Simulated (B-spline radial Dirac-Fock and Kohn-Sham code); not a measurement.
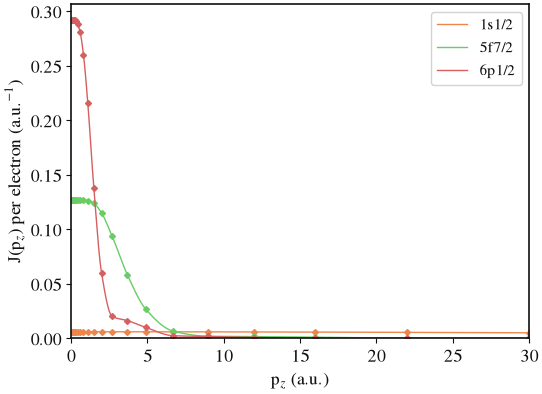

Compton profiles of the subshells 1s1/2, 5f7/2 and 6p1/2, per electron. The figure is for Lr⁴⁺ in the configuration [Rn] 5f13. Computed with a B-spline radial code: the impulse approximation on Dirac–Fock orbitals (average of configuration). Open shells are averaged over j.

### Which of the subshells shown has the highest J(0), and what does that say?

6p1/2, J(0) = 0.292 a.u.⁻¹. J(0) is half the mean of 1/p, so of those shown it has the most weight at low momentum.
